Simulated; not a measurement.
# C6F5I: geometry at several levels

The task, for C6F5I: geometry at several levels.

Program: an electronic-structure code. Level of theory: the levels named in each step. These are calculated values, not measurements.

## (1) Starting point

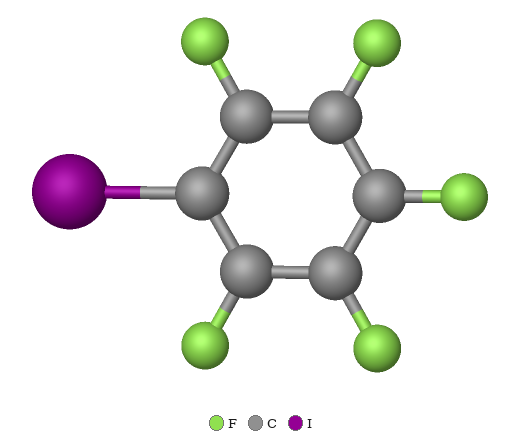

The starting structure, seen from a chosen angle (fluorine green, carbon grey, iodine purple).

Structure file:

```xyz
12

F    -4.0372   -0.3708    0.0818
C    -2.7134   -0.2494    0.0522
C    -2.1277    1.0148    0.0339
F    -2.8911    2.1051    0.0433
C    -0.7414    1.1340    0.0078
F    -0.1893    2.3438   -0.0076
C     0.0692    0.0069   -0.0042
I     2.1496    0.1972   -0.0372
C    -0.5225   -1.2499    0.0153
F     0.2405   -2.3391    0.0067
C    -1.9075   -1.3849    0.0396
F    -2.4597   -2.5960    0.0542
```

## (2) A rough first relaxation, PBE-D4/def2-SVP

This run stands in another session on the same molecule. It ended at:

```xyz
12

F    -4.0454   -0.3712    0.0772
C    -2.7189   -0.2495    0.0517
C    -2.1317    1.0273    0.0348
F    -2.9038    2.1157    0.0440
C    -0.7320    1.1514    0.0088
F    -0.2004    2.3747   -0.0072
C     0.0845    0.0078   -0.0024
I     2.1712    0.1993   -0.0406
C    -0.5101   -1.2654    0.0156
F     0.2354   -2.3715    0.0056
C    -1.9090   -1.3981    0.0413
F    -2.4700   -2.6088    0.0568
```

## (3) Relaxation, HF/def2-SVP

File input.yaml:

```yaml
crystal:
  periodic: [false, false, false]
  atoms:
    - { symbol: F, position_ang: [-4.04542065, -0.37120831, 0.07722063] }
    - { symbol: C, position_ang: [-2.71885207, -0.24948797, 0.05173991] }
    - { symbol: C, position_ang: [-2.13173817, 1.0273173, 0.03479763] }
    - { symbol: F, position_ang: [-2.90384695, 2.11566959, 0.04403486] }
    - { symbol: C, position_ang: [-0.73203761, 1.15141864, 0.00876462] }
    - { symbol: F, position_ang: [-0.20041562, 2.37472018, -0.00716571] }
    - { symbol: C, position_ang: [0.08445601, 0.00777371, -0.00236563] }
    - { symbol: I, position_ang: [2.17115363, 0.19930403, -0.04061761] }
    - { symbol: C, position_ang: [-0.51007773, -1.26540412, 0.01555942] }
    - { symbol: F, position_ang: [0.23541246, -2.37147549, 0.00557823] }
    - { symbol: C, position_ang: [-1.90899415, -1.39805487, 0.04130411] }
    - { symbol: F, position_ang: [-2.47003917, -2.60876269, 0.05682956] }
basis:
  gaussian: { orbitals: def2-SVP }
hamiltonian:
  xc: hf
relax:
  f_tol: 0.002
  max_steps: 150
```

On the command line:

```sh
dft run input.yaml --threads 4 --pin off --max-ram 10240MiB --backend cpu --events-out ev --progress --plain --runs-dir out
```

What it wrote, cut to the lines that bear on the results:

```text
Warning: RAYON_NUM_THREADS=4 ignored (pool sized by the plan → 4); use --threads N
[...]
Functional definition: HF
[...]
2085 factors; integrals over basis functions are off by at most 3.4e-4 eV
[...]
mean field -27766.29774108 eV, -1020.3926213121 hartree, gradient 2.2e-5 eV, S^2 0.000000; 0 other end points of the search recorded, 0 dependent functions left out
[...]
reference -27766.29774108 eV, -1020.3926213121 hartree; 53, 53 occupied and 127, 127 virtual orbitals, 2085 factors
relax step   1: F+E_penalty+E_count = -27766.29774108 eV  Δ(F+E_penalty+E_count) = +0.000e0 eV  max|allowed force component| = 1.565e0 eV/Å  Δτ_max = 0.0000 Å  (40 SCF iters, accepted)
[...]
relax step   4: F+E_penalty+E_count = -27766.49855919 eV  Δ(F+E_penalty+E_count) = -1.367e-4 eV  max|allowed force component| = 1.110e-2 eV/Å  Δτ_max = 0.0016 Å  (43 SCF iters, accepted)
[...]
relax step   5: F+E_penalty+E_count = -27766.49856237 eV  Δ(F+E_penalty+E_count) = -3.179e-6 eV  max|allowed force component| = 9.166e-4 eV/Å  Δτ_max = 0.0003 Å  (42 SCF iters, accepted)
2085 factors; integrals over basis functions are off by at most 3.4e-4 eV
[...]
mean field -27766.49856237 eV, -1020.4000013584 hartree, gradient 1.7e-5 eV, S^2 0.000000; 1 other end points of the search recorded, 0 dependent functions left out
[...]
reference -27766.49856237 eV, -1020.4000013584 hartree; 53, 53 occupied and 127, 127 virtual orbitals, 2085 factors
Total energy: -27766.49856237 eV, -1020.4000013584 hartree
Atom 0 at    -3.997154    -0.366799     0.075649 Å, force     0.000016     0.000005     0.000007 eV/Å
Atom 1 at    -2.699213    -0.247683     0.051062 Å, force    -0.000332    -0.000038     0.000009 eV/Å
Atom 2 at    -2.121096     1.007113     0.034809 Å, force    -0.000441    -0.000285    -0.000028 eV/Å
Atom 3 at    -2.877396     2.074419     0.044117 Å, force    -0.000177     0.000148     0.000030 eV/Å
Atom 4 at    -0.744447     1.127873     0.008749 Å, force     0.000917    -0.000121     0.000009 eV/Å
Atom 5 at    -0.232659     2.329059    -0.006031 Å, force    -0.000287    -0.000405    -0.000019 eV/Å
Atom 6 at     0.071179     0.006563    -0.001435 Å, force     0.000038    -0.000010     0.000020 eV/Å
Atom 7 at     2.155398     0.197836    -0.040933 Å, force     0.000370     0.000037    -0.000003 eV/Å
Atom 8 at    -0.526611    -1.244460     0.015169 Å, force     0.000908     0.000309     0.000002 eV/Å
Atom 9 at     0.195376    -2.332419     0.006580 Å, force    -0.000361     0.000336    -0.000005 eV/Å
Atom 10 at    -1.902243    -1.376284     0.041265 Å, force    -0.000508     0.000202    -0.000046 eV/Å
Atom 11 at    -2.451533    -2.563407     0.056679 Å, force    -0.000142    -0.000177     0.000025 eV/Å
Dipole moment:     0.230737     0.021175    -0.004371 e Å
```

Wall time 11 s (4 threads of AMD EPYC 9R45 (Zen 5), shared host); peak memory 0.76 GiB.

Step by step:

```
step  energy from step 1 (eV)  largest force component (eV/Å)
   1                   0.0000                          1.5654
   2                  -0.1888                          0.5079
   3                  -0.2007                          0.0600
   4                  -0.2008                          0.0111
   5                  -0.2008                          0.0009
```

Step 1 is the start.

Before: Bond lengths: F1–C2 1.332 Å, C2–C3 1.405 Å, C3–F4 1.334 Å, C3–C5 1.405 Å, C5–F6 1.334 Å, C5–C7 1.405 Å, C7–I8 2.096 Å, C7–C9 1.405 Å, C9–F10 1.334 Å, C2–C11 1.405 Å, C9–C11 1.405 Å, C11–F12 1.334 Å. Angles (14 of 18 angles, heavy atoms first): F1–C2–C3 119.9°, F1–C2–C11 119.9°, C3–C2–C11 120.1°, C2–C3–F4 119.9°, C2–C3–C5 119.8°, F4–C3–C5 120.3°, C3–C5–F6 118.6°, C3–C5–C7 120.5°, F6–C5–C7 121.0°, C5–C7–I8 120.3°, C5–C7–C9 119.4°, I8–C7–C9 120.3°, C7–C9–F10 121.0°, C7–C9–C11 120.5°.

After: Bond lengths: F1–C2 1.304 Å, C2–C3 1.382 Å, C3–F4 1.308 Å, C3–C5 1.382 Å, C5–F6 1.306 Å, C5–C7 1.387 Å, C7–I8 2.093 Å, C7–C9 1.387 Å, C9–F10 1.306 Å, C2–C11 1.382 Å, C9–C11 1.382 Å, C11–F12 1.308 Å. Angles (14 of 18 angles, heavy atoms first): F1–C2–C3 120.0°, F1–C2–C11 120.0°, C3–C2–C11 120.0°, C2–C3–F4 119.9°, C2–C3–C5 119.8°, F4–C3–C5 120.3°, C3–C5–F6 118.1°, C3–C5–C7 121.0°, F6–C5–C7 120.9°, C5–C7–I8 120.8°, C5–C7–C9 118.4°, I8–C7–C9 120.8°, C7–C9–F10 120.9°, C7–C9–C11 121.0°.

## (4) Relaxation, LDA/def2-SVP

Edit input.yaml of step 3 so:

```diff
@@ -18,3 +18,3 @@
 hamiltonian:
-  xc: hf
+  xc: lda
 relax:
```

On the command line:

```sh
dft run input.yaml --threads 4 --pin off --max-ram 10240MiB --backend cpu --events-out ev --progress --plain --runs-dir out
```

What it wrote, cut to the lines that bear on the results:

```text
Warning: RAYON_NUM_THREADS=4 ignored (pool sized by the plan → 4); use --threads N
[...]
Functional definition: SPW92
[...]
2004 factors; their error is unknown
[...]
mean field -27737.88387384 eV, -1019.3484309506 hartree, gradient 1.8e-5 eV, S^2 0.000000; 0 other end points of the search recorded, 0 dependent functions left out
[...]
reference -27737.88389669 eV, -1019.3484317903 hartree; 53, 53 occupied and 127, 127 virtual orbitals, 2004 factors
relax step   1: F+E_penalty+E_count = -27737.88387384 eV  Δ(F+E_penalty+E_count) = +0.000e0 eV  max|allowed force component| = 9.180e-1 eV/Å  Δτ_max = 0.0000 Å  (34 SCF iters, accepted)
[...]
relax step   4: F+E_penalty+E_count = -27737.95182076 eV  Δ(F+E_penalty+E_count) = -7.495e-5 eV  max|allowed force component| = 2.912e-2 eV/Å  Δτ_max = 0.0010 Å  (35 SCF iters, accepted)
[...]
Atom 2 at    -2.124822     1.019726     0.034805 Å, force     0.000791     0.000303     0.000142 eV/Å
Atom 3 at    -2.887222     2.091910     0.044239 Å, force    -0.000434    -0.000060    -0.000048 eV/Å
Atom 4 at    -0.734885     1.143686     0.008502 Å, force    -0.000015     0.000013    -0.000026 eV/Å
Atom 5 at    -0.211030     2.349980    -0.006532 Å, force     0.000003    -0.000094     0.000005 eV/Å
Atom 6 at     0.073015     0.006730    -0.001473 Å, force    -0.000165    -0.000004    -0.000055 eV/Å
Atom 7 at     2.133056     0.195788    -0.040516 Å, force    -0.000022    -0.000006     0.000012 eV/Å
Atom 8 at    -0.514328    -1.258270     0.015001 Å, force    -0.000044    -0.000010     0.000028 eV/Å
Atom 9 at     0.220454    -2.349056     0.006199 Å, force    -0.000006     0.000085    -0.000026 eV/Å
Atom 10 at    -1.903609    -1.389363     0.041321 Å, force     0.000814    -0.000141     0.000155 eV/Å
Atom 11 at    -2.458013    -2.582392     0.056887 Å, force    -0.000422    -0.000013    -0.000050 eV/Å
Dipole moment:     0.121063     0.011111    -0.002297 e Å
```

It took 4.7 s on 4 threads of AMD EPYC 9R45 (Zen 5), shared host; peak memory 0.31 GiB.

Relaxation path:

| step | E - E(step 1) (eV) | largest force component (eV/Å) |
| --- | --- | --- |
| 1 | 0.0000 | 0.9180 |
| 2 | -0.0606 | 0.3377 |
| 3 | -0.0679 | 0.0547 |
| 4 | -0.0679 | 0.0291 |
| 5 | -0.0680 | 0.0008 |

Step 1 is the start.

Before: Bond lengths: F1–C2 1.332 Å, C2–C3 1.405 Å, C3–F4 1.334 Å, C3–C5 1.405 Å, C5–F6 1.334 Å, C5–C7 1.405 Å, C7–I8 2.096 Å, C7–C9 1.405 Å, C9–F10 1.334 Å, C2–C11 1.405 Å, C9–C11 1.405 Å, C11–F12 1.334 Å. Angles (14 of 18 angles, heavy atoms first): F1–C2–C3 119.9°, F1–C2–C11 119.9°, C3–C2–C11 120.1°, C2–C3–F4 119.9°, C2–C3–C5 119.8°, F4–C3–C5 120.3°, C3–C5–F6 118.6°, C3–C5–C7 120.5°, F6–C5–C7 121.0°, C5–C7–I8 120.3°, C5–C7–C9 119.4°, I8–C7–C9 120.3°, C7–C9–F10 121.0°, C7–C9–C11 120.5°.

After: Bond lengths: F1–C2 1.314 Å, C2–C3 1.396 Å, C3–F4 1.316 Å, C3–C5 1.396 Å, C5–F6 1.315 Å, C5–C7 1.395 Å, C7–I8 2.069 Å, C7–C9 1.395 Å, C9–F10 1.315 Å, C2–C11 1.396 Å, C9–C11 1.396 Å, C11–F12 1.316 Å. Angles (14 of 18 angles, heavy atoms first): F1–C2–C3 119.9°, F1–C2–C11 119.9°, C3–C2–C11 120.2°, C2–C3–F4 119.9°, C2–C3–C5 119.8°, F4–C3–C5 120.3°, C3–C5–F6 118.6°, C3–C5–C7 120.3°, F6–C5–C7 121.1°, C5–C7–I8 120.2°, C5–C7–C9 119.7°, I8–C7–C9 120.2°, C7–C9–F10 121.1°, C7–C9–C11 120.3°.

## (5) Relaxation, PBE-D4/def2-SVP

Edit input.yaml of step 4 so:

```diff
@@ -18,3 +18,4 @@
 hamiltonian:
-  xc: lda
+  xc: pbe
+  dispersion: d4
 relax:
```

On the command line:

```sh
dft run input.yaml --threads 4 --pin off --max-ram 10240MiB --backend cpu --events-out ev --progress --plain --runs-dir out
```

What it wrote, cut to the lines that bear on the results:

```text
Warning: RAYON_NUM_THREADS=4 ignored (pool sized by the plan → 4); use --threads N
[...]
Functional definition: PBE
[...]
2004 factors; their error is unknown
[...]
mean field -27870.13873645 eV, -1024.2087075059 hartree, gradient 2.0e-5 eV, S^2 0.000000; 0 other end points of the search recorded, 0 dependent functions left out
[...]
reference -27870.13876063 eV, -1024.2087083945 hartree; 53, 53 occupied and 127, 127 virtual orbitals, 2004 factors
relax step   1: F+E_penalty+E_count = -27870.60242248 eV  Δ(F+E_penalty+E_count) = +0.000e0 eV  max|allowed force component| = 1.753e-2 eV/Å  Δτ_max = 0.0000 Å  (33 SCF iters, accepted)
[...]
relax step   3: F+E_penalty+E_count = -27870.60247283 eV  Δ(F+E_penalty+E_count) = -1.004e-5 eV  max|allowed force component| = 3.538e-3 eV/Å  Δτ_max = 0.0006 Å  (35 SCF iters, accepted)
[...]
Atom 2 at    -2.131501     1.027089     0.034914 Å, force     0.000328     0.000328     0.000012 eV/Å
Atom 3 at    -2.903909     2.114977     0.044447 Å, force     0.000138    -0.000203    -0.000019 eV/Å
Atom 4 at    -0.731739     1.151182     0.008406 Å, force    -0.000441    -0.000193    -0.000002 eV/Å
Atom 5 at    -0.201975     2.374992    -0.006826 Å, force     0.000030    -0.000332     0.000025 eV/Å
Atom 6 at     0.085092     0.007839    -0.001695 Å, force     0.000345     0.000028    -0.000053 eV/Å
Atom 7 at     2.172764     0.199432    -0.041254 Å, force    -0.000083    -0.000014     0.000001 eV/Å
Atom 8 at    -0.509870    -1.265068     0.014944 Å, force    -0.000445     0.000137     0.000033 eV/Å
Atom 9 at     0.233912    -2.372001     0.006029 Å, force    -0.000034     0.000325     0.000004 eV/Å
Atom 10 at    -1.908838    -1.397820     0.041474 Å, force     0.000380    -0.000280     0.000030 eV/Å
Atom 11 at    -2.470218    -2.608113     0.057232 Å, force     0.000100     0.000223    -0.000028 eV/Å
Dipole moment:     0.138464     0.012707    -0.002624 e Å
```

Wall time 6.2 s (4 threads of AMD EPYC 9R45 (Zen 5), shared host); peak memory 0.32 GiB.

Step by step:

```
step  E - E(step 1) (eV)  largest force component (eV/Å)
   1              0.0000                          0.0175
   2              0.0000                          0.0110
   3             -0.0001                          0.0035
   4             -0.0001                          0.0004
```

Step 1 is the start.

Before: Bond lengths: F1–C2 1.332 Å, C2–C3 1.405 Å, C3–F4 1.334 Å, C3–C5 1.405 Å, C5–F6 1.334 Å, C5–C7 1.405 Å, C7–I8 2.096 Å, C7–C9 1.405 Å, C9–F10 1.334 Å, C2–C11 1.405 Å, C9–C11 1.405 Å, C11–F12 1.334 Å. Angles (14 of 18 angles, heavy atoms first): F1–C2–C3 119.9°, F1–C2–C11 119.9°, C3–C2–C11 120.1°, C2–C3–F4 119.9°, C2–C3–C5 119.8°, F4–C3–C5 120.3°, C3–C5–F6 118.6°, C3–C5–C7 120.5°, F6–C5–C7 121.0°, C5–C7–I8 120.3°, C5–C7–C9 119.4°, I8–C7–C9 120.3°, C7–C9–F10 121.0°, C7–C9–C11 120.5°.

After: Bond lengths: F1–C2 1.332 Å, C2–C3 1.405 Å, C3–F4 1.334 Å, C3–C5 1.406 Å, C5–F6 1.334 Å, C5–C7 1.405 Å, C7–I8 2.097 Å, C7–C9 1.405 Å, C9–F10 1.334 Å, C2–C11 1.405 Å, C9–C11 1.406 Å, C11–F12 1.334 Å. Angles (14 of 18 angles, heavy atoms first): F1–C2–C3 120.0°, F1–C2–C11 120.0°, C3–C2–C11 120.1°, C2–C3–F4 119.9°, C2–C3–C5 119.8°, F4–C3–C5 120.3°, C3–C5–F6 118.5°, C3–C5–C7 120.5°, F6–C5–C7 121.0°, C5–C7–I8 120.3°, C5–C7–C9 119.4°, I8–C7–C9 120.3°, C7–C9–F10 121.0°, C7–C9–C11 120.5°.

## (6) The levels compared

```csv
level,F1–C2 (Å),C2–C3 (Å),C2–C11 (Å),rotational constants (MHz),dipole (D),CPU time
HF/def2-SVP,1.3036,1.3817,1.3817,"1047.1, 369.13, 272.92",1.11,41 s
LDA/def2-SVP,1.3140,1.3956,1.3957,"1029.6, 371.12, 272.79",0.58,17 s
PBE-D4/def2-SVP,1.3324,1.4053,1.4053,"1009.8, 362.94, 266.99",0.67,23 s
```

Constants are for the commonest isotopes at the equilibrium geometry; times are CPU times of the relaxations.

## (7) What came out

| quantity | value |
| --- | --- |
| F1–C2 at PBE-D4/def2-SVP | 1.332 Å |
| C2–C3 at PBE-D4/def2-SVP | 1.405 Å |
| C2–C11 at PBE-D4/def2-SVP | 1.405 Å |

In words: The F–C distance spreads over 0.029 Å, from HF/def2-SVP (shortest) to PBE-D4/def2-SVP. Heavy atoms carry effective core potentials in def2 sets, and spin-orbit coupling is left out.
